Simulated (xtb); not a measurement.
**C3H9NSi (SMILES NC/C=C/[SiH3]): GFN-FF**

Aim: the energy change on altering one bond length of C3H9NSi at GFN-FF, from 2 runs. 

The results are computed with xtb 6.7.1.

10 further runs of the same task are left out: 10 set aside as unsound or not needed.

**1. The system as given**

C3H9NSi: 14 atoms, total charge 0, spin state singlet. SMILES: `NC/C=C/[SiH3]`. The coordinates come from a GFN2-xTB relaxation. This is one conformer, not always the lowest.

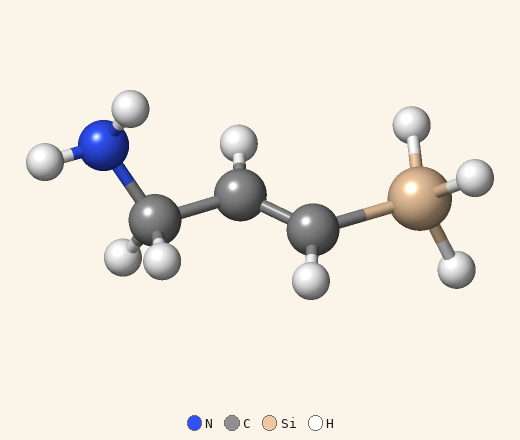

Viewed from a chosen angle; nitrogen blue, carbon grey, silicon light orange, hydrogen white.

**2. Energy and forces at GFN-FF**

Input file coord:

```
$coord
     -2.173468502238      3.994786541153      1.834565019048  n
     -2.577359666855      1.732803267237      0.316944865622  c
     -0.084206196113      0.596643229328     -0.398089705414  c
      0.433238611332     -1.855144136545     -0.420520754513  c
      3.545882100248     -3.274536326013     -1.356993432833  si
     -1.277700524643      3.540326305441      3.468365534616  h
     -3.848654019935      4.807803411750      2.287400090292  h
     -3.556256696672      2.329729955484     -1.411304161654  h
     -3.765543864974      0.294853967225      1.252189221961  h
      1.334826945391      1.972722896019     -0.913210149725  h
     -1.062441821787     -3.152781271803      0.118410238969  h
      5.383584064663     -1.267571592615     -1.840612142647  h
      4.445089379390     -4.904009368755      0.697535707122  h
      3.203029089457     -4.815645775168     -3.634661433583  h
$end
```

On the command line:

```sh
$ xtb --grad --gfnff -- coord > coord.out
```

Standard output:

```text
* xtb version 6.7.1
[...]
         ::                     SUMMARY                     ::
         :::::::::::::::::::::::::::::::::::::::::::::::::::::
         :: total energy              -1.982947054729 Eh    ::
         :: gradient norm              0.024423845333 Eh/a0 ::
         ::.................................................::
         :: bond energy               -2.078987796524 Eh    ::
         :: angle energy               0.020193373612 Eh    ::
         :: torsion energy             0.001010131587 Eh    ::
         :: repulsion energy           0.101942464318 Eh    ::
         :: electrostat energy        -0.021283748706 Eh    ::
         :: dispersion energy         -0.006355647900 Eh    ::
         :: HB energy                 -0.000063444335 Eh    ::
         :: XB energy                  0.000000000000 Eh    ::
         :: bonded atm energy          0.000597613218 Eh    ::
         :: external energy            0.000000000000 Eh    ::
         :: add. restraining           0.000000000000 Eh    ::
         :: total charge               0.000000000000 e     ::
[...]
molecular dipole:
                 x           y           z       tot (Debye)
 q only:       -0.014      -0.310       0.064       0.805
           -------------------------------------------------
          | TOTAL ENERGY               -1.982947054729 Eh   |
          | GRADIENT NORM               0.024423845333 Eh/α |
           -------------------------------------------------
########################################################################
[WARNING] Runtime exception occurred
-1- gfnff_setup: Could not read topology file.
########################################################################
[...]
```

Standard error:

```text
normal termination of xtb
```

Wall time 0.043 s (1 thread of Intel Xeon 6975P-C (Granite Rapids), shared host).

**3. The distorted shape**

Input file struc.xyz:

```xyz
14
start
N     -1.262795     2.004714     1.011701
C     -1.476525     0.807724     0.208611
C     -0.157205     0.206494    -0.169769
C      0.116615    -1.090936    -0.181639
Si     1.763755    -1.842046    -0.677199
H     -0.788775     1.764224     1.876271
H     -2.149265     2.434944     1.251331
H     -1.994535     1.123604    -0.705939
H     -2.105285     0.046794     0.703521
H      0.706360     1.043920    -0.483250
H     -0.674865    -1.777616     0.103551
H      2.736225    -0.780006    -0.933119
H      2.239595    -2.704326     0.410011
H      1.582325    -2.657566    -1.882489
```

On the command line:

```sh
$ xtb -c 0 --gff --grad -- struc.xyz | tee struc.out
```

Standard output:

```text
* xtb version 6.7.1
[...]
         ::                     SUMMARY                     ::
         :::::::::::::::::::::::::::::::::::::::::::::::::::::
         :: total energy              -1.967650528498 Eh    ::
         :: gradient norm              0.130613793184 Eh/a0 ::
         ::.................................................::
         :: bond energy               -2.056801120019 Eh    ::
         :: angle energy               0.020057929960 Eh    ::
         :: torsion energy             0.000992946143 Eh    ::
         :: repulsion energy           0.094988759856 Eh    ::
         :: electrostat energy        -0.021142431898 Eh    ::
         :: dispersion energy         -0.006349874911 Eh    ::
         :: HB energy                 -0.000035826454 Eh    ::
         :: XB energy                  0.000000000000 Eh    ::
         :: bonded atm energy          0.000639088825 Eh    ::
         :: external energy            0.000000000000 Eh    ::
         :: add. restraining           0.000000000000 Eh    ::
         :: total charge              -0.000000000000 e     ::
[...]
molecular dipole:
                 x           y           z       tot (Debye)
 q only:       -0.014      -0.310       0.064       0.806
           -------------------------------------------------
          | TOTAL ENERGY               -1.967650528498 Eh   |
          | GRADIENT NORM               0.130613793184 Eh/α |
           -------------------------------------------------
########################################################################
[WARNING] Runtime exception occurred
-1- gfnff_setup: Could not read topology file.
########################################################################
[...]
```

Standard error:

```text
normal termination of xtb
```

It took 0.022 s on 1 thread of Intel Xeon 6975P-C (Granite Rapids), shared host.

**4. Outcome**

At GFN-FF:

| quantity | value |
| --- | --- |
| first shape: steric energy (arbitrary zero) | -1.98295 Eh |
| first shape: dipole moment (from atomic charges) | 0.81 D |
| first shape: dispersion energy | -16.69 kJ/mol |
| first shape: largest force on an atom | 0.719 eV/Å |
| distorted shape: steric energy (arbitrary zero) | -1.96765 Eh |
| distorted shape: dipole moment (from atomic charges) | 0.81 D |
| distorted shape: dispersion energy | -16.67 kJ/mol |
| distorted shape: largest force on an atom | 4.860 eV/Å |
| energy change with the C3–H10 bond stretched from 1.081 to 1.243 Å | 0.416 eV |

**Reading.** With the C3–H10 bond stretched from 1.081 to 1.243 Å the energy rises by 0.42 eV (9.6 kcal/mol). The first shape isn't relaxed at this level, so the change isn't measured from a minimum. The largest force (first shape) is 0.72 eV/Å: the shape isn't a stationary point for this species at this level.
